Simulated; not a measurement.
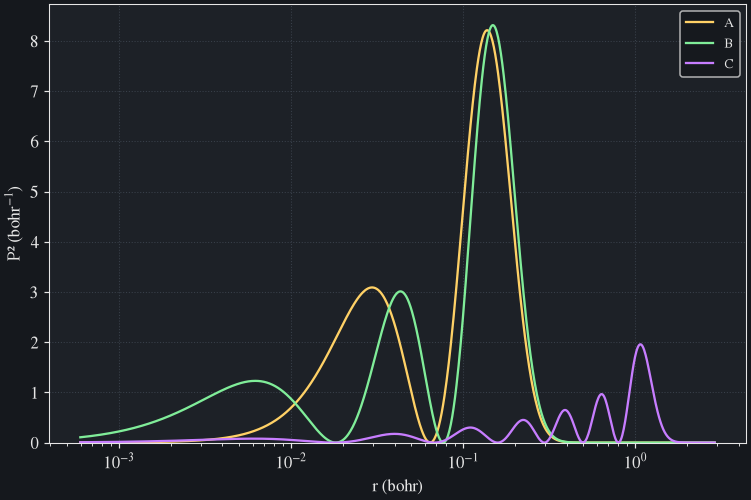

The polonium ion Po⁶⁸⁺ in the configuration [Ne] 3s2 3p3 7s1 (open shells shared over both j by 2j + 1). Theory: Dirac Kohn-Sham, PBE, spin-unpolarised, spherical densities, finite nucleus (computed with the in-house radial solver).

The plot shows the radial probability densities P² (large components) of 3s, 3p1/2 and 7s.

Q: Which curve belongs to which orbital?

Answer: A is 3p1/2; B is 3s; C is 7s. 3p1/2: outer maximum at 0.138 bohr, ⟨r⟩ = 0.146 bohr, 1 node, eigenvalue −8825 eV; 3s: outer maximum at 0.149 bohr, ⟨r⟩ = 0.156 bohr, 2 nodes, eigenvalue −9035 eV; 7s: outer maximum at 1.07 bohr, ⟨r⟩ = 0.966 bohr, 6 nodes, eigenvalue −1447 eV.

The run behind this needed 0.04 s on one thread (processor not recorded).
